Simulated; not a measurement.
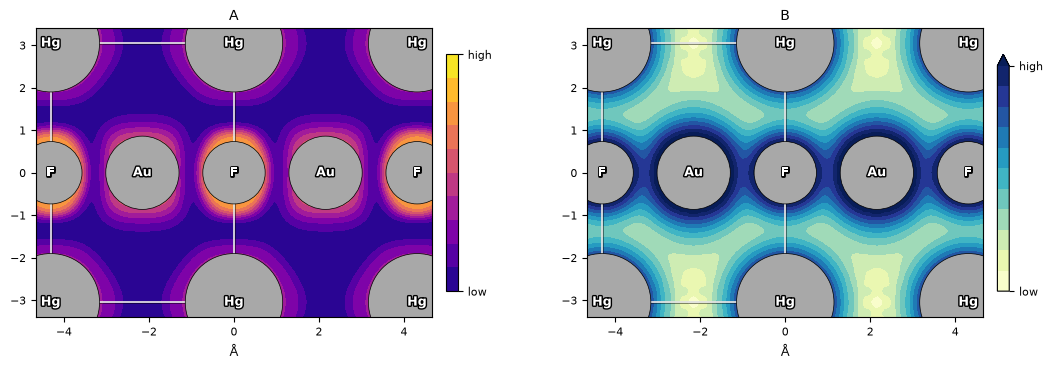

HgAuF3: 2 fields on the (101) plane of the conventional cell, with unlabelled colour scales. Grey discs cover the atomic cores.

Space group Pm-3m; a cell that goes back to a database of computed crystals (as listed there, or changed since), not necessarily the ambient phase; started from the KZnF3-221 prototype, which need not be the ambient phase.

Computed with an electronic-structure code, DFT, r2SCAN+rVV10, plane waves, PAW.

> Which field does each panel show? The fields are: electron localisation function and valence pseudo-density.

Panel A: electron localisation function. Panel B: valence pseudo-density. From the grid: Au–F (2.15 Å): the density is about 0.58 e/Å³ at the midpoint; the ELF is about 0.15 at the midpoint: no localised pair shows between them. Hg–F (3.05 Å): ρ is about 0.1 e/Å³ halfway, with its minimum of 0.08 e/Å³ about 1.7 Å from Hg; the ELF is about 0.05 at the midpoint; no shared electron pair shows on this line.

Timing: the r2SCAN+rVV10 relaxation behind this (5 atoms in its input) took 1.8 min on 2 threads of Intel Xeon at 2.5 GHz (Skylake/Cascade Lake), with a peak memory of 0.66 GiB. The host was shared, and the program was a development build.
